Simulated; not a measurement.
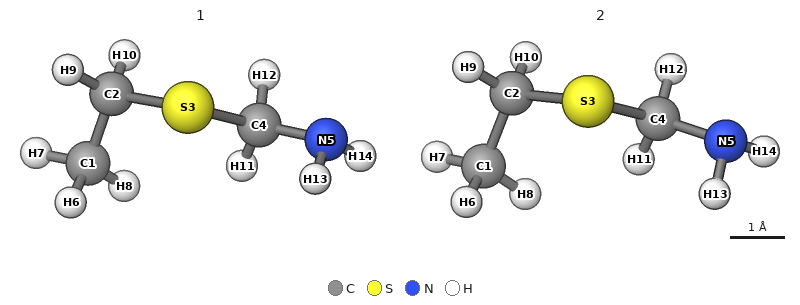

Two geometries of C₃H₉NS, drawn at one scale. One is the start of a relaxation, the other its converged end. The picture is a ball-and-stick view, seen at a tilt.

Level of theory: RKS B3LYP-D4/STO-3G. (no spin polarisation; force threshold 0.015 eV/Å; at most 40 steps)

### Which one is relaxed?

Structure 2 is the relaxed one. The run was meant to prepare an end point of a later path (torsion) calculation, from a guessed geometry; whether the relaxed structure still is that end point isn't judged here. The atom that moves furthest after the best rigid fit is H13 (0.34 Å). Largest moves by element: H 0.34 Å, S 0.14 Å, C 0.12 Å, N 0.09 Å. Among the contacts that change: C4–N5 1.425 → 1.520 Å, C1–C2 1.477 → 1.559 Å, N5–H13 0.984 → 1.062 Å, S3–C4 1.788 → 1.838 Å. Bond angles that change, for instance: H13–N5–H14 110.5° → 102.2°, H6–C1–H7 102.8° → 108.4°, S3–C4–N5 113.2° → 107.7°. Over 6 geometry steps the energy falls by 22.7 kcal/mol. The largest force component goes from 4.1 to 0.01 eV/Å.

Limits of the set-up: STO-3G is a minimal basis, so the numbers are rough.

The B3LYP-D4/STO-3G relaxation behind this (14 atoms in its input) took 37 s of wall time on one thread (processor not recorded). Command: `dft run input.yaml --threads 1 --pin off --max-ram 2048MiB --backend cpu --events-out ev --progress --plain --runs-dir out`. The program was a development build.
